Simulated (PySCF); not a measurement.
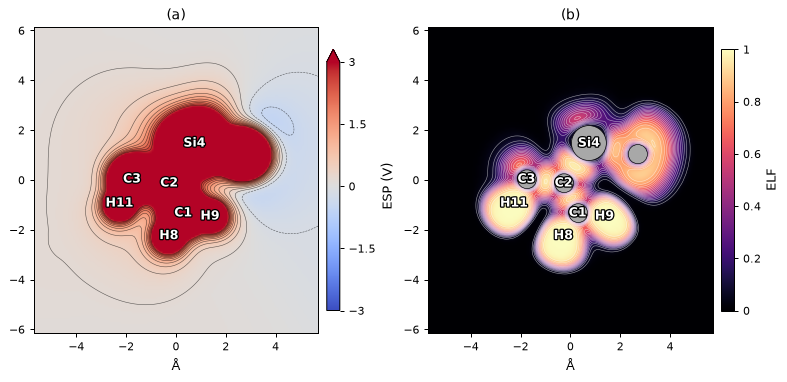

The picture shows: C3H11ClSi3. (a) electrostatic potential; (b) electron localisation function on the plane of atoms H8, C1 and H9. Grey discs cover the atomic cores in the ELF map.

Geometry: GFN2-xTB.

Method: PySCF 2.14.0, PBE0/pcSseg-1, SCF density, gas phase, non-relativistic.

```xyz
18

C    -1.5124   -2.0870   -0.4151
C    -1.5191   -0.8001   -0.0931
C    -2.6361    0.1041   -0.5225
Si   -0.1144    0.0352    0.8644
Cl    1.0958   -1.4249    1.6357
Si    1.1630    1.4264   -0.4947
Si    3.2294    0.6116   -1.1640
H    -2.3103   -2.5427   -0.9827
H    -0.7137   -2.7446   -0.1156
H    -3.0986    0.5692    0.3465
H    -3.3983   -0.4418   -1.0742
H    -2.2509    0.9042   -1.1534
H    -0.7313    0.6488    2.0504
H     1.3085    2.7197    0.1965
H     0.3319    1.7786   -1.6612
H     4.2032    0.6507   -0.0705
H     3.1332   -0.7780   -1.6168
H     3.8114    1.3769   -2.2709
```

### Describe what can be read from this map.

Atoms in the plane: C, Si and H. C–C (1.33 Å): the ELF peaks at about 0.95 between the atoms (a multiple bond). C–Si (1.89 Å): the ELF peaks at about 0.95 between the atoms: a covalent bond. C–H (1.08 Å): the ELF climbs to about 1 towards the hydrogen, as it does in any bond to H (an ordinary covalent bond to hydrogen). C–C (1.50 Å): the ELF peaks at about 0.95 between the atoms: a covalent bond. The ELF also peaks beside Cl5, away from the bonds: lone-pair regions. Outside the dense part of the molecule the potential is most negative (−0.5 V) near Cl5, which lies off the plane.

Run time: the PBE0/pcSseg-1 NMR shielding run behind this (18 atoms in its input) took 85 s (wall time) on one thread of Arm Neoverse N1, with a peak memory of 0.89 GiB. The host was shared, so the time is rough.
